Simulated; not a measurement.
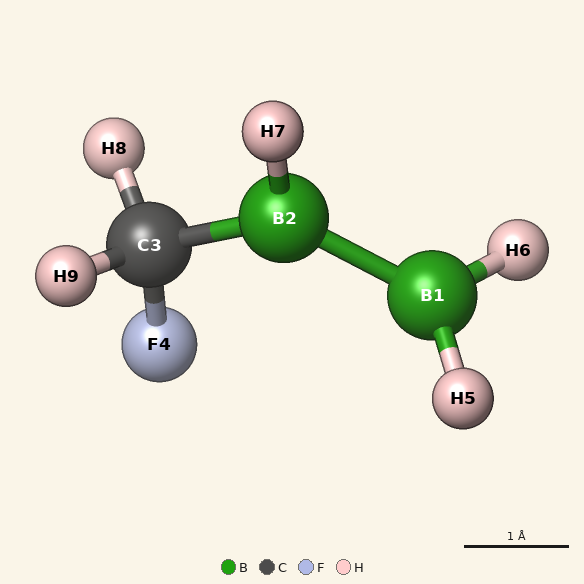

The view is orthographic, and the bar gives the scale. Computed geometry: PBE0-D4/def2-TZVP optimisation. No frequency run is at hand to confirm it as a minimum.

Give an XYZ file in the frame of the picture: x to the right, y up, z towards the viewer, origin at the mean of the atomic positions.

```xyz
9
CH5B2F
B    1.54  -0.38   0.21
B    0.10   0.37   0.44
C   -1.20   0.11  -0.36
F   -1.10  -0.85  -1.36
H    1.84  -1.38   0.80
H    2.37   0.06  -0.53
H    0.00   1.21   1.30
H   -1.54   1.05  -0.83
H   -2.01  -0.19   0.33
```

The PBE0-D4/def2-TZVP relaxation behind this (9 atoms in its input) took 16 s of wall time on 2 threads of Arm Neoverse V2. The host was shared with other jobs. The program was a development build.
